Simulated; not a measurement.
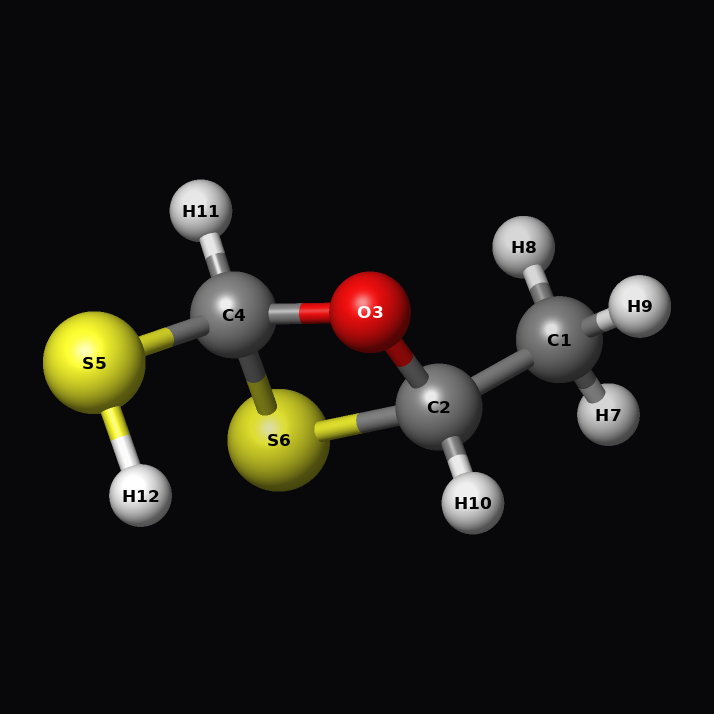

Atoms carry their numbers in the input. The geometry was computed by an optimisation with PBE-D4/def2-SVP. No frequency run is at hand to confirm it as a minimum.

Give the bond lengths.

| bond | length (Å) | order |
| --- | --- | --- |
| C1–C2 | 1.511 | single |
| C1–H7 | 1.109 | single |
| C1–H8 | 1.107 | single |
| C1–H9 | 1.111 | single |
| C2–O3 | 1.436 | single |
| C2–S6 | 1.864 | single |
| C2–H10 | 1.114 | single |
| O3–C4 | 1.420 | single |
| C4–S5 | 1.819 | single |
| C4–S6 | 1.859 | single |
| C4–H11 | 1.113 | single |
| S5–H12 | 1.364 | single |

Run time: the run behind this (12 atoms in its input) took 17 s of wall time on 2 threads of AMD EPYC 7R13. The host was shared with other jobs. The program was a development build.
